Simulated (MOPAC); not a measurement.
**BSiH4OF (SMILES FBO[SiH3]) at PM6**

What is the adiabatic ionisation energy of BSiH4OF at PM6? 

The calculation is run with MOPAC 23.2.5.

## 1. The structure to begin with

BSiH4OF has 8 atoms, charge 0, and is taken as a singlet. As SMILES, `FBO[SiH3]`. All atoms were displaced at random from a relaxed shape. The run starts from this shape.

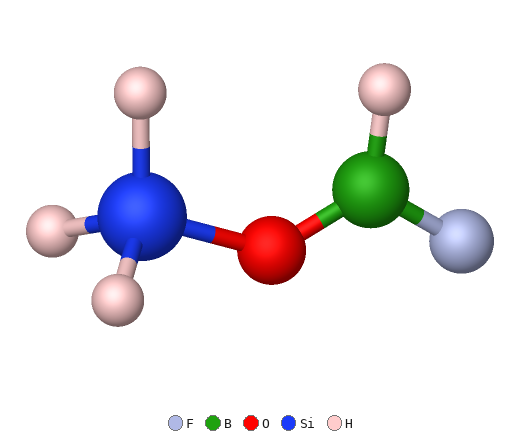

The structure, seen from a chosen angle (fluorine light blue, boron green, oxygen red, silicon blue, hydrogen pink).

## 2. A geometry optimisation at PM6

File calc.mop:

```
PM6 DISP GRADIENTS CYCLES=300 MULLIK GNORM=0.05 THREADS=1 AUX(PRECISION=6)
PM6 optimise
FBO[SiH3]
F     -1.588612 +1    -1.714577 +1     1.440175 +1
B     -0.689053 +1    -0.778403 +1     1.122495 +1
O     -0.502655 +1    -0.483131 +1    -0.161176 +1
Si     0.521081 +1     0.578574 +1    -0.931460 +1
H     -0.082926 +1    -0.279449 +1     2.033051 +1
H     -0.300687 +1     1.524493 +1    -1.717622 +1
H      1.388335 +1     1.295495 +1     0.036232 +1
H      1.362940 +1    -0.225270 +1    -1.855913 +1
```

On the command line:

```bash
$ mopac calc.mop
```

calc.out:

```text
MOPAC v23.2.5
PM6 CALCULATION RESULTS

 *  PM6        - The PM6 Hamiltonian to be used
 *  THREADS=1  - MULTI-THREADING NOT USED
 *  CYCLES=    - DO A MAXIMUM OF 300 STEPS
 *  GNORM      - EXIT WHEN GRADIENT NORM DROPS BELOW 0.050
 *  AUX        - OUTPUT AUXILIARY INFORMATION
 *  GRADIENTS  - ALL GRADIENTS TO BE PRINTED
 *  DISP       - PRINT DISPERSION AND HYDROGEN BOND ENERGIES
 *  MULLIK     - THE MULLIKEN ANALYSIS TO BE PERFORMED
PM6 DISP GRADIENTS CYCLES=300 MULLIK GNORM=0.05 THREADS=1 AUX(PRECISION=6)
 PM6 optimise
 FBO[SiH3]
   ATOM   CHEMICAL          X               Y               Z
  NUMBER   SYMBOL      (ANGSTROMS)     (ANGSTROMS)     (ANGSTROMS)

     1       F         -1.58861200  *  -1.71457700  *   1.44017500  *
     2       B         -0.68905300  *  -0.77840300  *   1.12249500  *
     3       O         -0.50265500  *  -0.48313100  *  -0.16117600  *
     4      Si          0.52108100  *   0.57857400  *  -0.93146000  *
     5       H         -0.08292600  *  -0.27944900  *   2.03305100  *
     6       H         -0.30068700  *   1.52449300  *  -1.71762200  *
     7       H          1.38833500  *   1.29549500  *   0.03623200  *
     8       H          1.36294000  *  -0.22527000  *  -1.85591300  *

          CARTESIAN COORDINATES

    NO.       ATOM           X           Y           Z

     1         F         -1.5886     -1.7146      1.4402
     2         B         -0.6891     -0.7784      1.1225
     3         O         -0.5027     -0.4831     -0.1612
     4        Si          0.5211      0.5786     -0.9315
     5         H         -0.0829     -0.2794      2.0331
     6         H         -0.3007      1.5245     -1.7176
     7         H          1.3883      1.2955      0.0362
     8         H          1.3629     -0.2253     -1.8559

           Empirical Formula: H4 O F B Si  =     8 atoms

      MOLECULAR POINT GROUP   :   Cs

      RHF CALCULATION, NO. OF DOUBLY OCCUPIED LEVELS = 12

          Geometry optimization using EF

          DIAGONAL MATRIX USED AS START HESSIAN

 CYCLE:     1 TIME:   0.000 TIME LEFT:  2.00D  GRAD.:    80.305 HEAT: -176.3257
 CYCLE:     2 TIME:   0.008 TIME LEFT:  2.00D  GRAD.:    82.148 HEAT: -177.0022
 CYCLE:     3 TIME:   0.000 TIME LEFT:  2.00D  GRAD.:    77.114 HEAT: -178.1277
 CYCLE:     4 TIME:   0.000 TIME LEFT:  2.00D  GRAD.:    51.148 HEAT: -179.7271
 CYCLE:     5 TIME:   0.000 TIME LEFT:  2.00D  GRAD.:    17.018 HEAT: -181.0278
 CYCLE:     6 TIME:   0.000 TIME LEFT:  2.00D  GRAD.:    18.493 HEAT: -181.5783
 CYCLE:     7 TIME:   0.000 TIME LEFT:  2.00D  GRAD.:    20.091 HEAT: -182.2355
 CYCLE:     8 TIME:   0.000 TIME LEFT:  2.00D  GRAD.:    29.560 HEAT: -182.6791
 CYCLE:     9 TIME:   0.008 TIME LEFT:  2.00D  GRAD.:    25.896 HEAT: -183.2611
 CYCLE:    10 TIME:   0.000 TIME LEFT:  2.00D  GRAD.:    19.485 HEAT: -184.0222
 CYCLE:    11 TIME:   0.000 TIME LEFT:  2.00D  GRAD.:    16.751 HEAT: -184.8616
 CYCLE:    12 TIME:   0.000 TIME LEFT:  2.00D  GRAD.:    15.043 HEAT: -185.4173
 CYCLE:    13 TIME:   0.000 TIME LEFT:  2.00D  GRAD.:    17.911 HEAT: -185.8205
 CYCLE:    14 TIME:   0.000 TIME LEFT:  2.00D  GRAD.:    24.377 HEAT: -186.2278
 CYCLE:    15 TIME:   0.008 TIME LEFT:  2.00D  GRAD.:    13.408 HEAT: -186.5875
 CYCLE:    16 TIME:   0.000 TIME LEFT:  2.00D  GRAD.:    10.867 HEAT: -186.8544
 CYCLE:    17 TIME:   0.000 TIME LEFT:  2.00D  GRAD.:     7.551 HEAT: -186.9446
 CYCLE:    18 TIME:   0.000 TIME LEFT:  2.00D  GRAD.:     4.668 HEAT: -187.0195
 CYCLE:    19 TIME:   0.000 TIME LEFT:  2.00D  GRAD.:     4.298 HEAT: -187.0974
 CYCLE:    20 TIME:   0.000 TIME LEFT:  2.00D  GRAD.:     4.216 HEAT: -187.1359
 CYCLE:    21 TIME:   0.000 TIME LEFT:  2.00D  GRAD.:     3.678 HEAT: -187.1678
 CYCLE:    22 TIME:   0.008 TIME LEFT:  2.00D  GRAD.:     2.082 HEAT: -187.1854
 CYCLE:    23 TIME:   0.000 TIME LEFT:  2.00D  GRAD.:     1.836 HEAT: -187.1932
 CYCLE:    24 TIME:   0.000 TIME LEFT:  2.00D  GRAD.:     1.986 HEAT: -187.2000
 CYCLE:    25 TIME:   0.000 TIME LEFT:  2.00D  GRAD.:     2.144 HEAT: -187.2085
 CYCLE:    26 TIME:   0.000 TIME LEFT:  2.00D  GRAD.:     2.103 HEAT: -187.2157
 CYCLE:    27 TIME:   0.000 TIME LEFT:  2.00D  GRAD.:     1.906 HEAT: -187.2241
 CYCLE:    28 TIME:   0.000 TIME LEFT:  2.00D  GRAD.:     1.601 HEAT: -187.2299
 CYCLE:    29 TIME:   0.000 TIME LEFT:  2.00D  GRAD.:     1.360 HEAT: -187.2368
 CYCLE:    30 TIME:   0.008 TIME LEFT:  2.00D  GRAD.:     0.638 HEAT: -187.2398
 CYCLE:    31 TIME:   0.000 TIME LEFT:  2.00D  GRAD.:     0.438 HEAT: -187.2404
 CYCLE:    32 TIME:   0.000 TIME LEFT:  2.00D  GRAD.:     0.425 HEAT: -187.2412
 CYCLE:    33 TIME:   0.000 TIME LEFT:  2.00D  GRAD.:     0.252 HEAT: -187.2414
 CYCLE:    34 TIME:   0.000 TIME LEFT:  2.00D  GRAD.:     0.193 HEAT: -187.2414
 CYCLE:    35 TIME:   0.000 TIME LEFT:  2.00D  GRAD.:     0.098 HEAT: -187.2415
 CYCLE:    36 TIME:   0.000 TIME LEFT:  2.00D  GRAD.:     0.147 HEAT: -187.2414
 CYCLE:    37 TIME:   0.000 TIME LEFT:  2.00D  GRAD.:     0.087 HEAT: -187.2415
 CYCLE:    38 TIME:   0.008 TIME LEFT:  2.00D  GRAD.:     0.180 HEAT: -187.2412
 CYCLE:    39 TIME:   0.000 TIME LEFT:  2.00D  GRAD.:     0.079 HEAT: -187.2415
 CYCLE:    40 TIME:   0.000 TIME LEFT:  2.00D  GRAD.:     0.090 HEAT: -187.2414
 CYCLE:    41 TIME:   0.000 TIME LEFT:  2.00D  GRAD.:     0.069 HEAT: -187.2415
 CYCLE:    42 TIME:   0.000 TIME LEFT:  2.00D  GRAD.:     0.343 HEAT: -187.2403
 CYCLE:    43 TIME:   0.000 TIME LEFT:  2.00D  GRAD.:     0.048 HEAT: -187.2415

     GRADIENT =  0.04824 IS LESS THAN CUTOFF =  0.05000

 -------------------------------------------------------------------------------
 PM6 DISP GRADIENTS CYCLES=300 MULLIK GNORM=0.05 THREADS=1 AUX(PRECISION=6)
 PM6 optimise
 FBO[SiH3]

     GEOMETRY OPTIMISED USING EIGENVECTOR FOLLOWING (EF).
     SCF FIELD WAS ACHIEVED

                              PM6 CALCULATION

          FINAL HEAT OF FORMATION =       -187.24151 KCAL/MOL =    -783.41848 KJ/MOL

          TOTAL ENERGY            =     -21893.25027 KCAL/MOL = ELECTRONIC ENERGY + CORE-CORE REPULSION
          ENERGY OF ATOMS         =      21706.00876 KCAL/MOL
                              SUM =       -187.24151 KCAL/MOL
          DISPERSION ENERGY       =          0.00000 KCAL/MOL
                              SUM =       -187.24151 KCAL/MOL = FINAL HEAT OF FORMATION

          TOTAL ENERGY            =       -949.38119 EV
          ELECTRONIC ENERGY       =      -2186.58547 EV
          CORE-CORE REPULSION     =       1237.20428 EV
          COSMO AREA              =        118.77 SQUARE ANGSTROMS
          COSMO VOLUME            =        105.20 CUBIC ANGSTROMS

          GRADIENT NORM           =          0.04824          =       0.01705 PER ATOM
          IONIZATION POTENTIAL    =         11.160835 EV
          HOMO LUMO ENERGIES (EV) =        -11.161 -0.081
          NO. OF FILLED LEVELS    =         12
          MOLECULAR WEIGHT        =         77.9249         POINT GROUP:  Cs

          MOLECULAR DIMENSIONS (Angstroms)

            Atom       Atom       Distance
            H     7    F     1     4.71818
            H     5    H     6     3.90671
            H     5    H     8     2.27859

          SCF CALCULATIONS        =         45

          WALL-CLOCK TIME         =      0.047 SECONDS
          COMPUTATION TIME        =      0.048 SECONDS

       FINAL  POINT  AND  DERIVATIVES

   PARAMETER     ATOM    TYPE            VALUE        GRADIENT
      1          1  F    CARTESIAN X    -1.626381     -0.005521  KCAL/ANGSTROM
      2          1  F    CARTESIAN Y    -1.696390     -0.014085  KCAL/ANGSTROM
      3          1  F    CARTESIAN Z     0.988302     -0.009637  KCAL/ANGSTROM
      4          2  B    CARTESIAN X    -0.698979     -0.019034  KCAL/ANGSTROM
      5          2  B    CARTESIAN Y    -0.824033      0.006435  KCAL/ANGSTROM
      6          2  B    CARTESIAN Z     1.384743     -0.000162  KCAL/ANGSTROM
      7          3  O    CARTESIAN X    -0.152542      0.002815  KCAL/ANGSTROM
      8          3  O    CARTESIAN Y    -0.196263     -0.011739  KCAL/ANGSTROM
      9          3  O    CARTESIAN Z     0.313211     -0.002088  KCAL/ANGSTROM
     10          4 Si    CARTESIAN X     0.458340     -0.009624  KCAL/ANGSTROM
     11          4 Si    CARTESIAN Y     0.521342      0.012375  KCAL/ANGSTROM
     12          4 Si    CARTESIAN Z    -1.040093      0.006829  KCAL/ANGSTROM
     13          5  H    CARTESIAN X    -0.393157      0.001772  KCAL/ANGSTROM
     14          5  H    CARTESIAN Y    -0.622735     -0.001021  KCAL/ANGSTROM
     15          5  H    CARTESIAN Z     2.503338      0.003206  KCAL/ANGSTROM
     16          6  H    CARTESIAN X    -0.646484     -0.009100  KCAL/ANGSTROM
     17          6  H    CARTESIAN Y     1.140881     -0.004580  KCAL/ANGSTROM
     18          6  H    CARTESIAN Z    -1.771879      0.001278  KCAL/ANGSTROM
     19          7  H    CARTESIAN X     1.421088      0.025790  KCAL/ANGSTROM
     20          7  H    CARTESIAN Y     1.533826     -0.001213  KCAL/ANGSTROM
     21          7  H    CARTESIAN Z    -0.605406      0.002968  KCAL/ANGSTROM
     22          8  H    CARTESIAN X     1.118965      0.012902  KCAL/ANGSTROM
     23          8  H    CARTESIAN Y    -0.507060      0.013829  KCAL/ANGSTROM
     24          8  H    CARTESIAN Z    -1.843914     -0.002393  KCAL/ANGSTROM

   ATOM   CHEMICAL          X               Y               Z
  NUMBER   SYMBOL      (ANGSTROMS)     (ANGSTROMS)     (ANGSTROMS)

     1       F         -1.62638124  *  -1.69638970  *   0.98830209  *
     2       B         -0.69897866  *  -0.82403275  *   1.38474327  *
     3       O         -0.15254154  *  -0.19626309  *   0.31321070  *
     4      Si          0.45834023  *   0.52134188  *  -1.04009319  *
     5       H         -0.39315675  *  -0.62273538  *   2.50333752  *
     6       H         -0.64648378  *   1.14088149  *  -1.77187868  *
     7       H          1.42108818  *   1.53382594  *  -0.60540576  *
     8       H          1.11896459  *  -0.50705951  *  -1.84391365  *

                             CARTESIAN COORDINATES

   1    F       -1.626381238    -1.696389700     0.988302085
   2    B       -0.698978655    -0.824032750     1.384743267
   3    O       -0.152541543    -0.196263088     0.313210698
   4   Si        0.458340234     0.521341878    -1.040093186
   5    H       -0.393156749    -0.622735385     2.503337521
   6    H       -0.646483778     1.140881492    -1.771878682
   7    H        1.421088179     1.533825938    -0.605405759
   8    H        1.118964585    -0.507059505    -1.843913654

           Empirical Formula: H4 O F B Si  =     8 atoms

      MOLECULAR POINT GROUP   :   Cs

                  EIGENVALUES
 -40.64962 -29.78031 -21.38071 -17.55752 -16.65524 -16.13756 -16.07605 -14.58086
 -14.33360 -12.49574 -11.29482 -11.16084  -0.08134   0.59991   0.89348   0.90593
   1.64998   1.96987   2.29664   3.00546   4.20122   4.73476   4.74948   4.99666
   5.62969

              NET ATOMIC CHARGES AND DIPOLE CONTRIBUTIONS

  ATOM NO.   TYPE          CHARGE      No. of ELECS.   s-Pop       p-Pop       d-Pop
    1          F          -0.299198        7.2992     1.94928     5.34992
    2          B           0.504022        2.4960     1.00507     1.49091
    3          O          -0.539920        6.5399     1.59121     4.94871
    4         Si           0.322107        3.6779     1.16334     1.66947     0.84508
    5          H           0.061276        0.9387     0.93872
    6          H          -0.015713        1.0157     1.01571
    7          H          -0.016692        1.0167     1.01669
    8          H          -0.015882        1.0159     1.01588
 DIPOLE           X         Y         Z       TOTAL
 POINT-CHG.     1.484     1.405     0.570     2.121
 HYBRID        -0.544    -0.544     0.138     0.781
 SUM            0.940     0.861     0.709     1.458

          ATOMIC ORBITAL ELECTRON POPULATIONS

     Atom    s        px        py        pz      x^2-y^2     xz        z^2       yz        xy
    1  F   1.94928   1.69754   1.72350   1.92888
    2  B   1.00507   0.39500   0.38118   0.71472
    3  O   1.59121   1.70800   1.68580   1.55491
    4 Si   1.16334   0.63008   0.61030   0.42910   0.04020   0.20839   0.12502   0.20528   0.26618
    5  H   0.93872
    6  H   1.01571
    7  H   1.01669
    8  H   1.01588

           MULLIKEN POPULATION ANALYSIS

        MULLIKEN POPULATIONS AND CHARGES

      NO.  ATOM   POPULATION      CHARGE
        1    F     7.329020     -0.329020
        2    B     2.444488      0.555512
        3    O     6.661451     -0.661451
        4   Si     3.559053      0.440947
        5    H     0.915708      0.084292
        6    H     1.029663     -0.029663
        7    H     1.030719     -0.030719
        8    H     1.029898     -0.029898

 *                    *
 * JOB ENDED NORMALLY *
 *                    *

 TOTAL JOB TIME:             0.05 SECONDS

 == MOPAC DONE ==
```

Run time: 0.08 s. Hardware: 1 thread of Intel Xeon 6975P-C (Granite Rapids), shared host.

The path in brief:

| step | energy from the first frame kept (eV) | largest force (eV/Å) |
| --- | --- | --- |
| 0 | 0.0000 | 2.7075 |
| 2 | -0.0781 | 2.1583 |
| 4 | -0.2039 | 0.4444 |
| 6 | -0.2563 | 0.5110 |
| 8 | -0.3007 | 0.5895 |
| 10 | -0.3702 | 0.4358 |
| 12 | -0.4117 | 0.3784 |
| 14 | -0.4450 | 0.3402 |
| 16 | -0.4605 | 0.1954 |
| 18 | -0.4671 | 0.0938 |
| 20 | -0.4702 | 0.0864 |
| 22 | -0.4713 | 0.0530 |
| 24 | -0.4719 | 0.0586 |
| 26 | -0.4726 | 0.0437 |
| 28 | -0.4731 | 0.0272 |
| 30 | -0.4733 | 0.0116 |
| 32 | -0.4733 | 0.0068 |
| 34 | -0.4734 | 0.0022 |
| 36 | -0.4734 | 0.0026 |
| 38 | -0.4734 | 0.0016 |
| 40 | -0.4734 | 0.0023 |
| 42 | -0.4734 | 0.0011 |

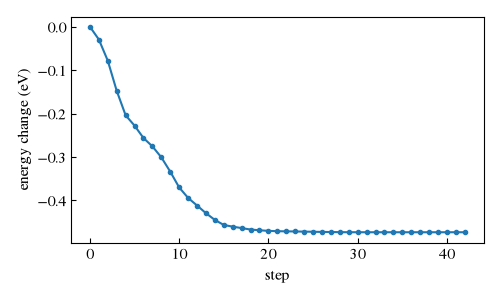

Energy along the run.

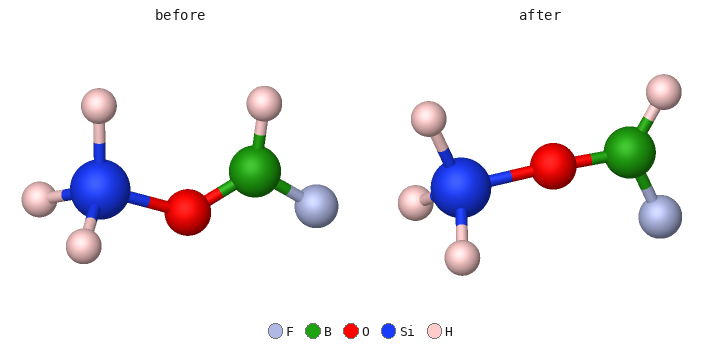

Before and after, at one scale.

After the run. Bond lengths: F1–B2 1.334 Å, B2–O3 1.357 Å, O3–Si4 1.649 Å, B2–H5 1.177 Å, Si4–H6 1.463 Å, Si4–H7 1.463 Å, Si4–H8 1.463 Å. Angles: F1–B2–O3 110.4°, B2–O3–Si4 177.0°, F1–B2–H5 125.1°, O3–B2–H5 124.5°, O3–Si4–H6 108.4°, O3–Si4–H7 107.5°, O3–Si4–H8 108.2°, H6–Si4–H7 110.6°, H6–Si4–H8 111.3°, H7–Si4–H8 110.6°.

(Continued in part 2 of 2.)
